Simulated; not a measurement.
**Li2ScBr4, from a guessed structure to a relaxed one**

This structure for Li2ScBr4 is made up. Its elements were placed in a known structure type with a cell scaled to their sizes. What cell does the guess relax to, and how far off was it?

Method: DFT, PBE, plane-wave PAW, files of the set soft_1, scalar-relativistic, no spin, cell and ions relaxed at zero pressure; PAW set soft_1, in the first sound run; inputs show where later runs differ.

## (1) The structure

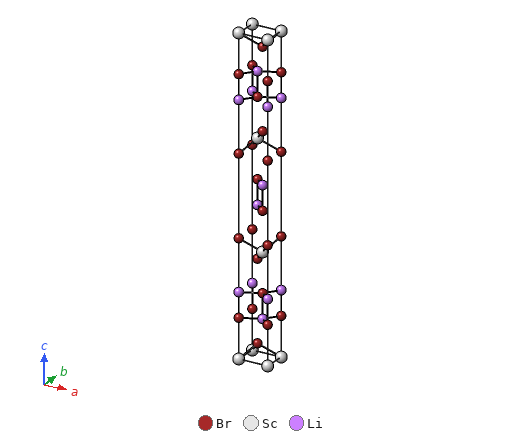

The cell as given, slightly off an axis (bromine red, scandium white, lithium purple). This picture shows the conventional cell, with its axes. Bonds to atoms that aren't drawn are left out. Some periodic images of atoms are drawn too.

Coordinates:

```cif
data_structure
_symmetry_space_group_name_H-M 'R-3m:H'
_symmetry_Int_Tables_number 166
_cell_length_a 4.4690
_cell_length_b 4.4690
_cell_length_c 34.3660
_cell_angle_alpha 90.000
_cell_angle_beta 90.000
_cell_angle_gamma 120.000
_cell_volume 594.40
loop_
_atom_site_label
_atom_site_type_symbol
_atom_site_symmetry_multiplicity
_atom_site_Wyckoff_symbol
_atom_site_fract_x
_atom_site_fract_y
_atom_site_fract_z
_atom_site_occupancy
Br1 Br 6 c 0.00000 0.00000 0.87367 1
Br2 Br 6 c 0.66667 0.33333 0.70357 1
Sc1 Sc 3 a 0.00000 0.00000 0.00000 1
Li1 Li 6 c 0.00000 0.00000 0.79477 1
```

## (2) Relaxing cell and atoms

The guessed cell has no reason to be at equilibrium. It is relaxed with the atoms, within the space group of the guess.

Contents of input.yaml:

```yaml
crystal:
  lattice:
    - [2.2345, 1.290089177, 11.455333333]
    - [-2.2345, 1.290089177, 11.455333333]
    - [0.0, -2.580178353, 11.455333333]
  atoms:
    - { symbol: Br, position: [0.873666667, 0.873666667, 0.873666667] }
    - { symbol: Br, position: [0.370233333, 0.370233333, 0.370233333] }
    - { symbol: Br, position: [0.629766667, 0.629766667, 0.629766667] }
    - { symbol: Br, position: [0.126333333, 0.126333333, 0.126333333] }
    - { symbol: Sc, position: [0.0, 0.0, 0.0] }
    - { symbol: Li, position: [0.794766667, 0.794766667, 0.794766667] }
    - { symbol: Li, position: [0.205233333, 0.205233333, 0.205233333] }
kpoints:
  mp_grid: { grid: [7, 7, 7] }
scf:
  occupations: { method: fermi_dirac, width: 0.05 }
hamiltonian:
  xc: pbe
  pseudopotentials: { kind: paw, paw: { folder: soft_1 } }
relax:
  f_tol: 0.015
  max_steps: 70
  cell: {}
output:
  forces: true
  stress: true
```

Started as:

```
$ dft run input.yaml --threads 4 --pin off --max-ram 10240MiB --backend cpu --events-out ev --progress --plain --runs-dir out
```

Numbers of over 12 decimals in the logs are rounded to 6 here.

The log of the run:

```text
basis.fft_grid_basis auto: the FFT boxes are laid along the combinations [[1, 0, -1], [0, 1, -1], [0, 0, 1]] of the cell's own vectors, 4.469, 4.469 and 11.742 Å long. The dense box has 30×30×80 points. Along the cell's own vectors, as sized, it would have 80×80×80, 7.11 times as many. Of the 12 symmetry operations that the crystal satisfies within crystal.symmetry.tolerance (time reversal apart; of a slab, those tha [...]
Engine: dft, x86_64-unknown-linux-gnu
Pseudopotentials: kind: paw
Pseudopotential: Br, paw, valence charge 7, recommended cutoff 420 eV (normal), soft_1/Br.paw
Pseudopotential: Sc, paw, valence charge 11, recommended cutoff 420 eV (normal), soft_1/Sc.paw
Pseudopotential: Li, paw, valence charge 3, recommended cutoff 420 eV (normal), soft_1/Li.paw
Functional definition: PBE
  parameter kappa = 0.804
  parameter beta = 0.066725
  exchange = pbe_x(kappa = kappa, mu = beta*pi^2/3)
  correlation = pbe_c(beta = beta)
Crystal: 7 atoms, lattice volume = 198.134 Å³
Basis set: ecut = 420 eV, 3885 PW (Γ), FFT grids on a1−a3, a2−a3, a3, exchange–correlation on 60×60×160 points (8 copies of the dense FFT grid, shifted against one another)
Bands: 30, of which v1, the nominal top of the filled ones, is band 23 counted from 1 (22 counted from 0)
Symmetry: 12 space group operations
Space group: R-3m (ITA 166), of the structure as read, at distance tolerance 5.8e-5 Å
k-points: 44 of 343
Non-local potential: Br, projectors of the file, l = 0: 2, l = 1: 2, l = 2: 2
Non-local potential: Sc, projectors of the file, l = 0: 3, l = 1: 2, l = 2: 3, l = 3: 1
Non-local potential: Li, projectors of the file, l = 0: 3, l = 1: 2, l = 2: 1
PAW form: soft (Blöchl's): semilocal exchange-correlation on the pseudo side does not see the compensation charge
PAW one-centre angular grid: Br, 110 points (default); XC on 64 Gauss nodes
PAW one-centre angular grid: Sc, 590 points (default); XC on 64 Gauss nodes
PAW one-centre angular grid: Li, 110 points (default); XC on 96 Gauss nodes
Initial density: superposition of atomic densities (chi_scale 0.1, normalization cell), built separately for each of the 2 bonded fragments (scf.initial_density.interfragment_charge_transfer: auto; true builds it for the cell as a whole; a typed value also counts as a typed key of the start: scf.initial_density.chi_scale says what that changes, if anything)
Initial wavefunctions: pseudopotential atomic-orbital guess
Functional: x = pbe(κ = 0.804, μ = 0.219515), c = pbe(β = 0.066725)
SCF iter   1: F=—  HF=-13690.427158 eV  |F-HF|=—  |Δ(HF+E_count)|=         —  Δρ=6.26e-2  dr2=1.62e1  ethr=3.10e-3  ⟨swp⟩=7.3  Hψ=6021  notcnv=0
preconditioner: auto → Kerker (q_TF=auto, 2.131 Å⁻¹)  [metal: Δε(μ)=0.005 eV  Ē_g=7.518 eV  σ=0.050 eV  W_gap=0.02  n_scr=36 (ndim 8)  ℏωp=15.2 eV  f_vac=0.000  D(μ)=12.22/eV (n_scr^D=132)]
SCF iter   2: F=—  HF=-13688.984368 eV  |F-HF|=—  |Δ(HF+E_count)|=    1.44e0  Δρ=3.53e-2  dr2=5.80e0  ethr=3.10e-3  ⟨swp⟩=2.9  Hψ=2351  notcnv=0  defer=4
SCF iter   3: F=—  HF=-13688.003227 eV  |F-HF|=—  |Δ(HF+E_count)|=   9.81e-1  Δρ=1.38e-2  dr2=8.72e-1  ethr=3.10e-3  ⟨swp⟩=3.2  Hψ=2682  notcnv=0  defer=4
SCF iter   4: F=—  HF=-13687.846046 eV  |F-HF|=—  |Δ(HF+E_count)|=   1.57e-1  Δρ=5.77e-3  dr2=1.60e-1  ethr=1.94e-3  ⟨swp⟩=2.0  Hψ=1762  notcnv=0  defer=4
SCF iter   5: F=—  HF=-13687.825358 eV  |F-HF|=—  |Δ(HF+E_count)|=   2.07e-2  Δρ=1.57e-3  dr2=5.34e-3  ethr=3.56e-4  ⟨swp⟩=3.5  Hψ=2299  notcnv=0  defer=4
SCF iter   6: F=—  HF=-13687.828585 eV  |F-HF|=—  |Δ(HF+E_count)|=   3.23e-3  Δρ=3.68e-4  dr2=5.40e-4  ethr=1.19e-5  ⟨swp⟩=2.1  Hψ=2413  notcnv=0  defer=1
SCF iter   7: F=—  HF=-13687.828918 eV  |F-HF|=—  |Δ(HF+E_count)|=   3.33e-4  Δρ=1.29e-4  dr2=1.58e-4  ethr=1.20e-6  ⟨swp⟩=2.0  Hψ=1869  notcnv=0  defer=1
SCF iter   8: F=—  HF=-13687.828991 eV  |F-HF|=—  |Δ(HF+E_count)|=   7.28e-5  Δρ=7.00e-5  dr2=4.60e-5  ethr=3.50e-7  ⟨swp⟩=2.0  Hψ=1940  notcnv=0  defer=1
SCF iter   9: F=—  HF=-13687.829100 eV  |F-HF|=—  |Δ(HF+E_count)|=   1.09e-4  Δρ=4.21e-5  dr2=2.04e-5  ethr=1.02e-7  ⟨swp⟩=2.0  Hψ=1833  notcnv=0  defer=1
SCF iter  10: F=—  HF=-13687.829096 eV  |F-HF|=—  |Δ(HF+E_count)|=   3.55e-6  Δρ=1.57e-5  dr2=7.45e-6  ethr=4.53e-8  ⟨swp⟩=2.0  Hψ=1499  notcnv=0  defer=1
SCF iter  11: F=—  HF=-13687.829094 eV  |F-HF|=—  |Δ(HF+E_count)|=   2.37e-6  Δρ=9.36e-6  dr2=1.35e-6  ethr=1.66e-8  ⟨swp⟩=2.2  Hψ=1613  notcnv=0  defer=1
SCF iter  12: F=-13687.829094 eV  HF=-13687.829094 eV  |F-HF|=2.79e-8  |Δ(HF+E_count)|=   2.59e-7  Δρ=3.78e-6  dr2=7.13e-8  ethr=2.22e-10  ⟨swp⟩=3.0  Hψ=5133  notcnv=0
SCF 1 converged in 12 iterations: F = -13687.829094 eV  dr2 = 7.13e-8
  greatest PAW one-centre occupation: 1.000 electrons in one spin orbital (limit 2), on the Li atom at site 6 (counted from 0), in its partial waves of l = 0
relax step   1: F+E_penalty+E_count = -13687.82909401 eV  Δ(F+E_penalty+E_count) = +0.000e0 eV  max|allowed force component| = 2.356e-1 eV/Å  Δτ_max = 0.0000 Å  P = -1.361 GPa  Ω = 198.134 Å³  (12 SCF iters, dr2 threshold 1.00e-7 eV, accepted)
Crystal: 7 atoms, lattice volume = 187.850 Å³
Basis set: ecut = 420 eV, 3663 PW (Γ), FFT grids on a1−a3, a2−a3, a3, exchange–correlation on 60×60×160 points (8 copies of the dense FFT grid, shifted against one another)
Initial density: handed on by an earlier stage of this run
Initial wavefunctions: those handed on with the density
iter 1 solved again at ethr=4.98e-4 eV; its pass at ethr=3.10e-3 eV (dr2=2.24e-1 eV) is discarded
SCF iter   1: F=—  HF=-13688.156289 eV  |F-HF|=—  |Δ(HF+E_count)|=         —  Δρ=8.73e-3  dr2=2.25e-1  ethr=4.98e-4  ⟨swp⟩=1.0  Hψ=7653  notcnv=0
preconditioner: auto → LDOS  [metal: Δε(μ)=0.031 eV  Ē_g=6.371 eV  σ=0.050 eV  W_gap=0.15  n_scr=38 (ndim 8)  ℏωp=13.5 eV  f_vac=0.036  D(μ)=6.37/eV (n_scr^D=50)  β→1.0]
SCF iter   2: F=—  HF=-13688.226769 eV  |F-HF|=—  |Δ(HF+E_count)|=   7.05e-2  Δρ=6.23e-3  dr2=2.57e-1  ethr=4.98e-4  ⟨swp⟩=3.3  Hψ=2441  notcnv=0
SCF iter   3: F=—  HF=-13688.147159 eV  |F-HF|=—  |Δ(HF+E_count)|=   7.96e-2  Δρ=1.76e-3  dr2=8.78e-3  ethr=4.98e-4  ⟨swp⟩=2.5  Hψ=2183  notcnv=0
SCF iter   4: F=—  HF=-13688.147007 eV  |F-HF|=—  |Δ(HF+E_count)|=   1.52e-4  Δρ=9.66e-4  dr2=3.97e-3  ethr=1.95e-5  ⟨swp⟩=2.7  Hψ=2390  notcnv=0
SCF iter   5: F=—  HF=-13688.146575 eV  |F-HF|=—  |Δ(HF+E_count)|=   4.32e-4  Δρ=6.45e-4  dr2=1.43e-3  ethr=8.82e-6  ⟨swp⟩=1.7  Hψ=1403  notcnv=0
SCF iter   6: F=—  HF=-13688.146323 eV  |F-HF|=—  |Δ(HF+E_count)|=   2.52e-4  Δρ=1.80e-4  dr2=8.07e-5  ethr=3.17e-6  ⟨swp⟩=2.2  Hψ=2240  notcnv=0
[...]
relax step   6: F+E_penalty+E_count = -13688.48501017 eV  Δ(F+E_penalty+E_count) = -6.055e-3 eV  max|allowed force component| = 2.116e-2 eV/Å  Δτ_max = 0.0428 Å  P = -0.058 GPa  Ω = 196.765 Å³  energy of the carried Pulay correction = +4.042e-5 eV  (7 SCF iters, dr2 threshold 6.57e-7 eV, accepted)
relax step   7: F+E_penalty+E_count = -13688.48679234 eV  Δ(F+E_penalty+E_count) = -1.782e-3 eV  max|allowed force component| = 1.280e-3 eV/Å  Δτ_max = 0.0149 Å  P = -0.005 GPa  Ω = 194.923 Å³  energy of the carried Pulay correction = +9.521e-5 eV  (7 SCF iters, dr2 threshold 1.22e-7 eV, accepted)
relax step   8: F+E_penalty+E_count = -13688.48682864 eV  Δ(F+E_penalty+E_count) = -3.630e-5 eV  max|allowed force component| = 2.577e-3 eV/Å  Δτ_max = 0.0023 Å  P = -0.002 GPa  Ω = 194.614 Å³  energy of the carried Pulay correction = +1.045e-4 eV  (9 SCF iters, accepted)
relax step   9: F+E_penalty+E_count = -13688.49913972 eV  Δ(F+E_penalty+E_count) = -1.231e-2 eV  max|allowed force component| = 2.656e-3 eV/Å  Δτ_max = 0.0000 Å  P = +0.102 GPa  Ω = 194.614 Å³  stress off target by 2.84e-1 GPa  SCF on the basis re-selected at this cell (its energy is not comparable with the rows above)  (8 SCF iters)
relax step  10: F+E_penalty+E_count = -13688.50478162 eV  Δ(F+E_penalty+E_count) = -5.642e-3 eV  max|allowed force component| = 2.768e-2 eV/Å  Δτ_max = 0.0269 Å  P = -0.010 GPa  Ω = 198.946 Å³  energy of the carried Pulay correction = -1.203e-4 eV  (8 SCF iters, dr2 threshold 2.02e-7 eV, accepted)
relax step  11: F+E_penalty+E_count = -13688.50789099 eV  Δ(F+E_penalty+E_count) = -3.109e-3 eV  max|allowed force component| = 2.163e-2 eV/Å  Δτ_max = 0.0431 Å  P = +0.063 GPa  Ω = 203.644 Å³  energy of the carried Pulay correction = -2.480e-4 eV  (8 SCF iters, dr2 threshold 4.79e-8 eV, accepted)
relax step  12: F+E_penalty+E_count = -13688.50841492 eV  Δ(F+E_penalty+E_count) = -5.239e-4 eV  max|allowed force component| = 6.943e-4 eV/Å  Δτ_max = 0.0085 Å  P = +0.001 GPa  Ω = 205.257 Å³  energy of the carried Pulay correction = -2.910e-4 eV  (7 SCF iters, dr2 threshold 3.99e-8 eV, accepted)
relax step  13: F+E_penalty+E_count = -13688.50853982 eV  Δ(F+E_penalty+E_count) = -1.249e-4 eV  max|allowed force component| = 9.927e-4 eV/Å  Δτ_max = 0.0089 Å  P = +0.003 GPa  Ω = 206.689 Å³  energy of the carried Pulay correction = -3.290e-4 eV  (10 SCF iters, accepted)
relax step  14: F+E_penalty+E_count = -13688.50853801 eV  Δ(F+E_penalty+E_count) = +1.818e-6 eV  max|allowed force component| = 1.027e-3 eV/Å  Δτ_max = 0.0025 Å  P = -0.000 GPa  Ω = 207.062 Å³  energy of the carried Pulay correction = -3.389e-4 eV  (9 SCF iters, accepted)
Basis set: ecut = 420 eV, 4057 PW (Γ), FFT grids on a1−a3, a2−a3, a3, exchange–correlation on 60×60×200 points (8 copies of the dense FFT grid, shifted against one another)
iter 1 solved again at ethr=1.10e-6 eV; its pass at ethr=3.10e-3 eV (dr2=4.94e-4 eV) is discarded
SCF iter   1: F=—  HF=-13688.507803 eV  |F-HF|=—  |Δ(HF+E_count)|=         —  Δρ=1.09e-4  dr2=8.85e-7  ethr=1.10e-6  ⟨swp⟩=3.0  Hψ=9680  notcnv=0
eigensolver tolerance schedule: the retry pair's looser diagonalisation over-reported the residual by 557.54 of it (diagonalisation noise at 0.25 of the residual, at the tolerance the schedule requests for it); recorded, not acted on — ethr = c·dr2/N_el stays at c = 1.0e-1
preconditioner: auto → LDOS  [metal: Δε(μ)=0.091 eV  Ē_g=6.814 eV  σ=0.050 eV  W_gap=0.36  n_scr=38 (ndim 8)  ℏωp=12.9 eV  f_vac=0.159  D(μ)=4.27/eV (n_scr^D=32)  β→1.0]
SCF iter   2: F=—  HF=-13688.509037 eV  |F-HF|=—  |Δ(HF+E_count)|=   1.23e-3  Δρ=4.38e-6  dr2=1.03e-7  ethr=1.97e-9  ⟨swp⟩=3.0  Hψ=2787  notcnv=0
SCF iter   3: F=—  HF=-13688.509037 eV  |F-HF|=—  |Δ(HF+E_count)|=   1.83e-7  Δρ=4.43e-6  dr2=1.97e-7  ethr=2.30e-10  ⟨swp⟩=2.0  Hψ=2268  notcnv=0
SCF iter   4: F=—  HF=-13688.509037 eV  |F-HF|=—  |Δ(HF+E_count)|=   5.28e-8  Δρ=7.52e-7  dr2=2.41e-9  ethr=2.30e-10  ⟨swp⟩=2.0  Hψ=1773  notcnv=0
SCF iter   5: F=—  HF=-13688.509037 eV  |F-HF|=—  |Δ(HF+E_count)|=   8.67e-9  Δρ=1.80e-7  dr2=1.40e-10  ethr=5.35e-12  ⟨swp⟩=2.0  Hψ=1880  notcnv=0
SCF iter   6: F=-13688.509037 eV  HF=-13688.509037 eV  |F-HF|=1.82e-11  |Δ(HF+E_count)|=  2.07e-10  Δρ=7.67e-8  dr2=2.28e-11  ethr=1.00e-12  ⟨swp⟩=4.6  Hψ=4293  notcnv=0
SCF 15 converged in 6 iterations: F = -13688.509037 eV  dr2 = 2.28e-11
relax step  15: F+E_penalty+E_count = -13688.50903734 eV  Δ(F+E_penalty+E_count) = -4.993e-4 eV  max|allowed force component| = 1.065e-3 eV/Å  Δτ_max = 0.0000 Å  P = +0.004 GPa  Ω = 207.062 Å³  stress off target by 7.25e-3 GPa  SCF on the basis re-selected at this cell (its energy is not comparable with the rows above)  (6 SCF iters)
basis re-selected at this cell: Δ(F+E_penalty+E_count) = -4.993e-4 eV, ΔP = +0.004 GPa vs the last step (what re-selecting the basis moved, of the pressure what is left beyond the Pulay correction that the steps carried, after the strain that the cell walked since its last selection, with what the two solves' SCF thresholds leave and, on support functions, any second-order correction that the steps lacked; it is no measure of the basis error at this ecutwfc). The dense FFT grid was sized anew with the basis: this SCF ran on 30×30×100 points, the steps before it on 30×30×96, so part of this shift can come from that change (see relax.cell in the input reference). [rest of the remark cut]
SCF converged after 6 iterations
Free energy (F): -13688.509037 eV
Harris-Foulkes:  -13688.509037 eV  (|F-HF|=1.82e-11)
Internal energy: -13688.475966 eV  (E = F + TS)
E sigma→0 (E₀):  -13688.492502 eV
Entropy (-TS):   -0.033071 eV (-4.724 meV/atom)
Fermi energy:    4.580442 eV
--- Per-component energies (eV) ---
  E_band       = -522.973080
  E_kinetic    = 768.906863
  E_local      = -3130.816328  (includes V_loc(G=0)·N_el)
  E_nonlocal   = 310.868621
  E_hartree    = 1161.839840
  E_xc         = -892.751337
  E_vxc        = -565.771103  (∫ρ·V_xc dr)
  E_paw        = -10294.274333  (= ΣΔE_a)
  E_vpaw       = -229.841585  (= ΣTr[D̂ρ^β])
  E_aug_tail   = 0.000554  (compensation charges beyond the density's cutoff)
  E_ewald      = -1612.249846
  E_smearing   = -0.033071  (= −TS)
  E_closure    = 0.000000  (closes the sum)
  Σ components = -13688.509037   (vs F -13688.509037, Δ=0.00e0)
--- Forces (eV/Å), atoms counted from 1 ---
  atom   1  Br     0.00000000     0.00000000     0.00015229
  atom   2  Br     0.00000000    -0.00000000    -0.00106479
  atom   3  Br    -0.00000000     0.00000000     0.00106479
  atom   4  Br    -0.00000000    -0.00000000    -0.00015229
  atom   5  Sc     0.00000000     0.00000000     0.00000000
  atom   6  Li    -0.00000000     0.00000000     0.00037827
  atom   7  Li     0.00000000    -0.00000000    -0.00037827
  max |Σ_I F_I| component: 9.25e-18 eV/Å
--- Stress (GPa, compression-positive) ---
        0.001678       0.000000       0.000000
        0.000000       0.001678       0.000000
        0.000000       0.000000       0.007246
  P = ⅓ Tr σ = 0.0035 GPa (0.035 kbar)
--- Relaxed structure (13 steps of the walk, 13 accepted, 2 SCFs on fresh bases) ---
  F+E_penalty+E_count = -13688.50903734 eV   max|allowed force component| = 1.065e-3 eV/Å   (the final SCF, on the basis selected at the relaxed cell)
  cell:  # Å, volume = 207.0623 Å³
    - [2.021294, 1.166995, 14.630233]
    - [-2.021294, 1.166995, 14.630233]
    - [0, -2.333990, 14.630233]
  atoms:
    - { symbol: Br, position: [0.870658, 0.870658, 0.870658] }
    - { symbol: Br, position: [0.368681, 0.368681, 0.368681] }
    - { symbol: Br, position: [0.631319, 0.631319, 0.631319] }
    - { symbol: Br, position: [0.129342, 0.129342, 0.129342] }
    - { symbol: Sc, position: [1.0005440688894681e-19, 1.0005440688894772e-19, 1.0005440688719673e-19] }
    - { symbol: Li, position: [0.810717, 0.810717, 0.810717] }
    - { symbol: Li, position: [0.189283, 0.189283, 0.189283] }
```

Wall time 31 s (4 threads of Intel Xeon 6975P-C (Granite Rapids), shared host); peak memory 0.73 GiB.

This run has no spin polarisation although its electron count is odd.

Relaxation path:

```csv
step,energy less that of the first step (eV),largest force component (eV/Å),pressure (GPa),volume (Å³)
1,0.0000,0.2356,-1.36,198.13
2,-0.3173,0.2314,-1.03,187.85
3,-0.5251,0.0613,0.20,182.55
4,-0.6109,0.0720,0.27,183.37
5,-0.6499,0.0491,0.10,190.54
6,-0.6559,0.0212,-0.06,196.76
7,-0.6577,0.0013,0.00,194.92
8,-0.6577,0.0026,0.00,194.61
9*,-0.6700,0.0027,0.10,194.61
10,-0.6757,0.0277,-0.01,198.95
11,-0.6788,0.0216,0.06,203.64
12,-0.6793,0.0007,0.00,205.26
13,-0.6794,0.0010,0.00,206.69
14,-0.6794,0.0010,0.00,207.06
15*,-0.6799,0.0011,0.00,207.06
```

Relaxation steps marked * repeat the geometry before them on a plane-wave basis chosen anew for their cell, so energy and pressure can jump there.

The run keeps the 12 symmetry operations that it works with, so distortions that break them were not tested.

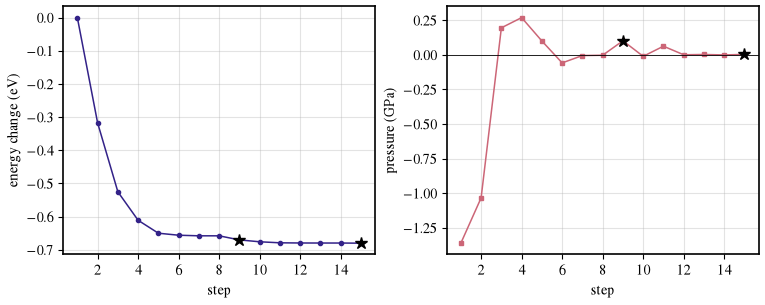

Energy and pressure along the relaxation. Stars mark steps on a basis chosen anew.

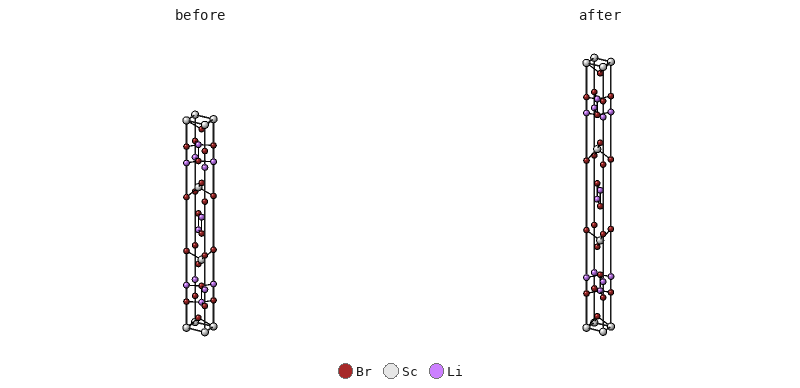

The structure before and after the relaxation, drawn at the same scale. Bonds to atoms that aren't drawn are left out.

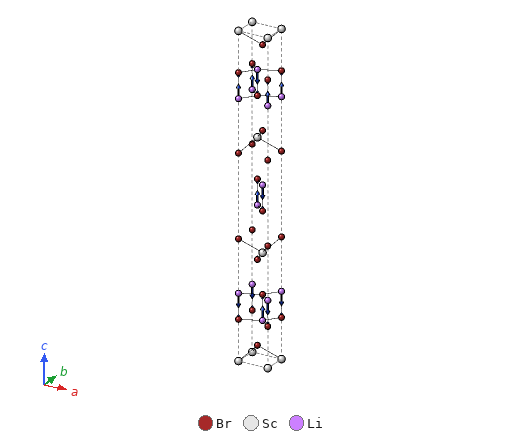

Displacements in the relaxation, exaggerated, measured against the changing cell; the longest in the cell stands for 0.70 Å. Bonds to atoms that aren't drawn are left out. Some periodic images of atoms are drawn too.

```csv
cell as run,before,after,change
a (Å),11.742,14.815,+26.2 %
b (Å),11.742,14.815,+26.2 %
c (Å),11.742,14.815,+26.2 %
α (°),21.94,15.68,-28.5 %
β (°),21.94,15.68,-28.5 %
γ (°),21.94,15.68,-28.5 %
volume (Å³/atom),28.30,29.58,+4.5 %
```

The atoms that moved most (Å, as changes of fractional coordinates times the final cell):

```csv
atom,dx,dy,dz,length
Li6,0.000,0.000,0.700,0.700
Li7,0.000,0.000,-0.700,0.700
Br1,0.000,0.000,-0.132,0.132
Br4,0.000,0.000,0.132,0.132
Br3,0.000,0.000,0.068,0.068
Br2,0.000,0.000,-0.068,0.068
```

Numbers from this step:

| Item | Value |
| --- | --- |
| free energy | -13688.5090 eV |
| energy at zero smearing | -13688.4925 eV |
| smearing term TS | 0.03307 eV |
| Fermi energy | 4.580 eV |
| electrons | 45 |
| symmetry operations | 12 |
| pressure | 0.003534 GPa |

Shortest distances by pair of elements, guess and relaxed (not always the same contact):

```csv
pair,guess (Å),relaxed (Å)
Br–Li,2.581,2.422
Br–Sc,2.875,2.803
Li–Li,3.699,3.064
Br–Br,3.618,3.883
Sc–Sc,4.469,4.043
```

The relaxation ends with a largest force component of 0.0011 eV/Å and a pressure of 0.00 GPa.

[end of part 1 of 2]

[Logs are printed without paths, hosts, clocks, repeated set-up lines and the standing remarks that a program may print on its own settings, such as how far it seeks lower states.]

[Hosts, paths, dates, database ids (printed as entryN), source tags and the programs' standing remarks are cut or masked in the printed files.]
